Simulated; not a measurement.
# Sr (Sr, isolated atom): the cost of one run

Computed with an electronic-structure code (DFT, plane waves (420 eV) with PBE-made PAW files, scalar-relativistic; functionals as named at each step, unless a step says otherwise).

## 1. Starting point

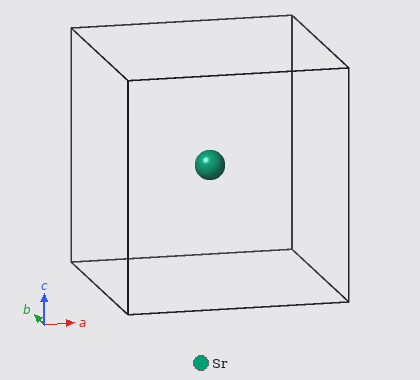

The atom in the periodic box; strontium teal.

A box of 14.0 × 14.4 × 14.8 Å, with unequal sides, keeps the periodic images far apart.

Coordinates:

```xyz
1
Lattice="14.0000 0.0000 0.0000 0.0000 14.4000 0.0000 0.0000 0.0000 14.8000" Properties=species:S:1:pos:R:3 pbc="T T T"
Sr    7.0000    7.2000    7.4000
```

## 2. PBE

The run with PBE.

input.yaml reads:

```yaml
crystal:
  lattice:
    - [14.0, 0.0, 0.0]
    - [0.0, 14.4, 0.0]
    - [0.0, 0.0, 14.8]
  atoms:
    - { symbol: Sr, position: [0.5, 0.5, 0.5], spin: 0.01 }
  symmetry: { detect: false, time_reversal: true }
hamiltonian:
  xc: pbe
  pseudopotentials:
    kind: paw
    paw:
      Sr: "pseudopotentials/Sr.paw"
basis:
  ecutwfc: 420
  fft_grid_basis: typed
kpoints:
  mp_grid: { grid: [1, 1, 1], shift: [0, 0, 0] }
magnetization:
  spin_polarized: true
scf:
  occupations: { method: fermi_dirac, width: 0.01 }
output:
  write_density: true
  write_potential: true
  elf: true
  volumetric_format: npy
```

Launch:

```
dft run input.yaml --threads 4 --pin off --max-ram 10240MiB --backend cpu --events-out ev --progress --plain --runs-dir out
```

Q: Estimate wall time and peak memory on 4 threads of Arm Neoverse V1, shared host.

About 15 s, with a peak of 1.4 GiB.
